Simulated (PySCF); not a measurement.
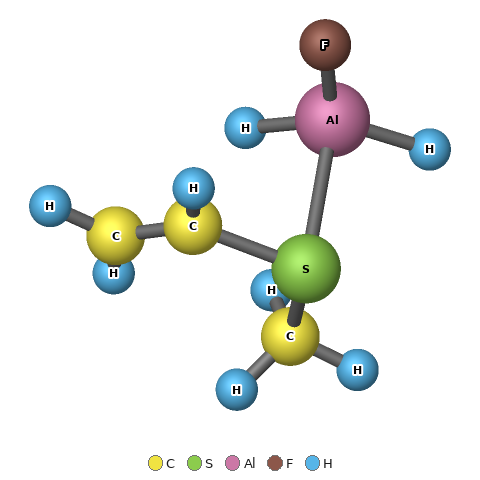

Geometry used (C₃H₈AlFS, SMILES C=C[S@@+](C)[AlH2-][F], singlet).

Vertical TDDFT excitations, CAM-B3LYP/def2-SVPD, PySCF, at a GFN2-xTB geometry (no frequency check), gas phase.

**Predict the low-lying singlet excitations and the spectrum.**

The lowest singlet lies at 6.08 eV (204 nm, f = 0.050); the brightest of the first 8 is S2 at 6.37 eV (195 nm), f = 0.111, mixed, the largest part being HOMO → LUMO+1 (47 %). No singlet lies below 3.1 eV (beyond 400 nm), so at this level no vertical transition falls in the visible.


| state | E (eV) | λ (nm) | f | main character |
| --- | --- | --- | --- | --- |
| S1 | 6.08 | 204 | 0.050 | HOMO → LUMO (61 %) |
| S2 | 6.37 | 195 | 0.111 | HOMO → LUMO+1 (47 %) |
| S3 | 6.72 | 185 | 0.049 | HOMO−1 → LUMO (39 %) |
| S4 | 6.94 | 179 | 0.016 | HOMO → LUMO+2 (39 %) |
| S5 | 7.06 | 176 | 0.030 | HOMO → LUMO+2 (35 %) |
| S6 | 7.18 | 173 | 0.015 | HOMO−1 → LUMO (26 %) |
| S7 | 7.36 | 168 | 0.014 | HOMO → LUMO+3 (38 %) |
| S8 | 7.58 | 164 | 0.062 | HOMO → LUMO+5 (18 %) |

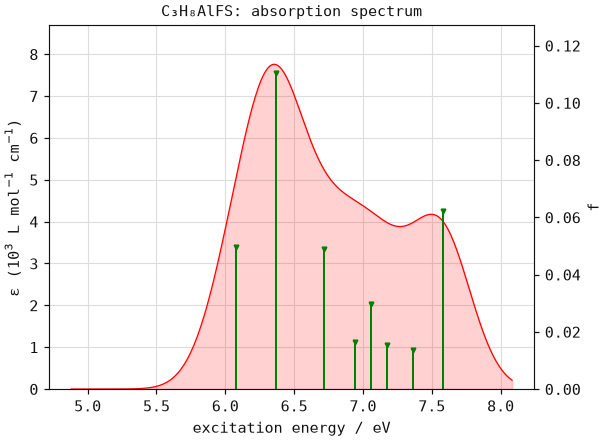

The lowest 8 singlet states are shown; each is broadened by a Gaussian of 1/e half-width 0.30 eV. Sticks give oscillator strengths (right axis).

Note: the tight-binding geometry is rougher than a DFT one and adds to the error; one conformer of a flexible molecule; core orbitals are frozen in the response.

The TDDFT CAM-B3LYP/def2-SVPD run behind this (14 atoms in its input) took 62 s (wall time) on one thread of Arm Neoverse N1, with a peak memory of 0.89 GiB. The host was shared with other jobs, which can slow a run.
